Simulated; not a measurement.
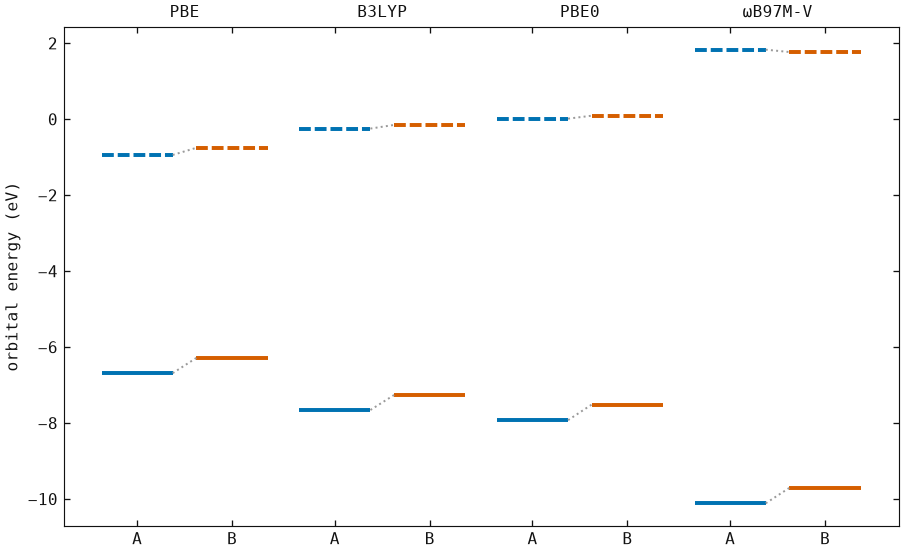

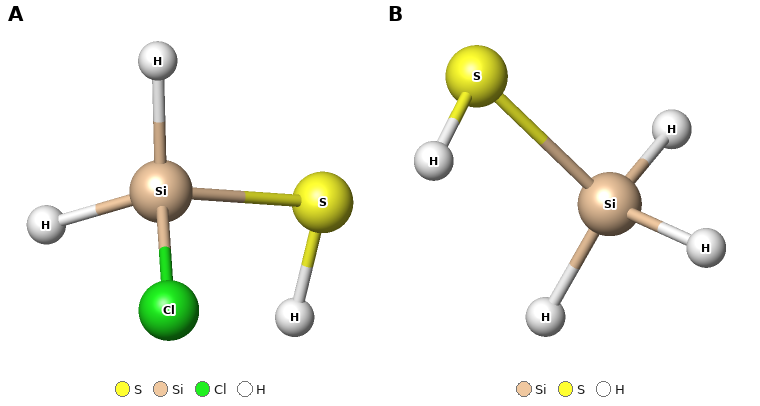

One change: A, SiH₃SCl (SMILES S[SiH2]Cl), becomes B, SiH₄S (SMILES [SiH3]S). Cl on Si is replaced by H. HOMO (solid) and LUMO (dashed) computed in def2-TZVPP at PBE0-D4/def2-TZVP geometries, both minima by their frequencies, gas phase. Empty levels above zero depend strongly on the basis.

What does the change do to HOMO and LUMO?

Answer. PBE: the HOMO rises by 0.40 eV, the LUMO rises by 0.19 eV, and the separation goes from 5.75 to 5.53 eV. B3LYP: the HOMO rises by 0.40 eV, the LUMO rises by 0.10 eV, and the separation goes from 7.41 to 7.11 eV. PBE0: the HOMO rises by 0.41 eV, the LUMO rises by 0.08 eV, and the separation goes from 7.94 to 7.60 eV. ωB97M-V: the HOMO rises by 0.41 eV, the LUMO falls by 0.06 eV, and the separation goes from 11.94 to 11.47 eV.

Do the functionals agree on the effect?

Answer. Not on every direction; the HOMO shift lies between 0.40 and 0.41 eV and the LUMO shift between −0.06 and 0.19 eV, while the separations themselves differ by up to 6.2 eV between functionals.
